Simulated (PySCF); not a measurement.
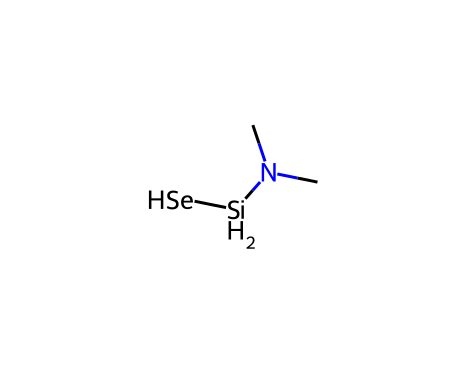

Source: calculation with PySCF.

2D structure.

Write the SMILES.

CN(C)[SiH2][SeH]

What is the molecular formula?

C2H9NSeSi.

An optimisation with PBE0-D3(BJ)/def2-SVP gave a structure of which point group?

C1. Other conformers may differ.

Cost: the PBE0-D3(BJ)/def2-SVP geometry optimisation behind this (14 atoms in its input) needed 2.6 min (wall time) on one thread of Arm Neoverse V1, with a peak memory of 0.59 GiB. The host was shared with other jobs.
